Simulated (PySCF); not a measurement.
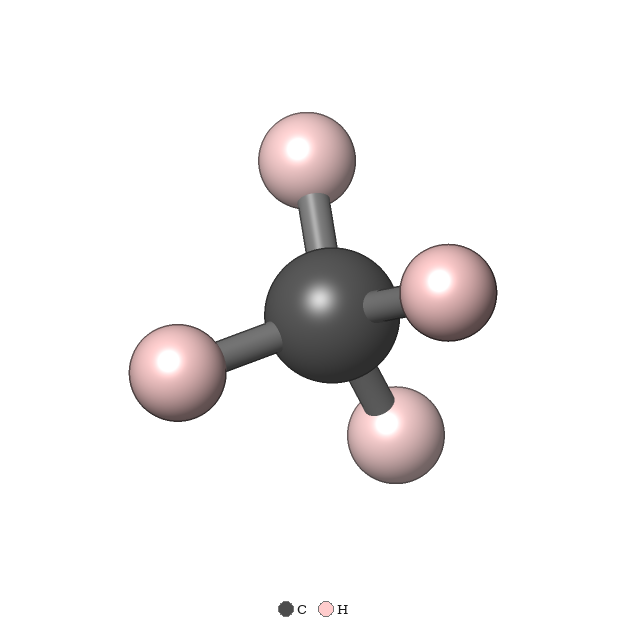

Rendered structure (ball-and-stick style). Every bond is drawn as one stick, whatever its order.

The computed structure is the end point of a PBE0-D4/def2-TZVP optimisation. No frequency run is at hand to confirm it as a minimum.

Q: Which formula does it have?

A: CH₄, 5 atoms: 1 carbon and 4 hydrogen.

Q: How many sets of symmetry-equivalent atoms are there?

A: 2: 1 C, 4 H.

Q: Count the bonded pairs by element.

A: 4 C–H. Sticks follow a distance rule.

Q: Give the symmetry (Schoenflies symbol).

A: Td.

Time and hardware: the PBE0-D4/def2-TZVP relaxation behind this (5 atoms in its input) took 2.2 s on 4 threads of Arm Neoverse V2. The host was shared with other jobs, which can slow a run.
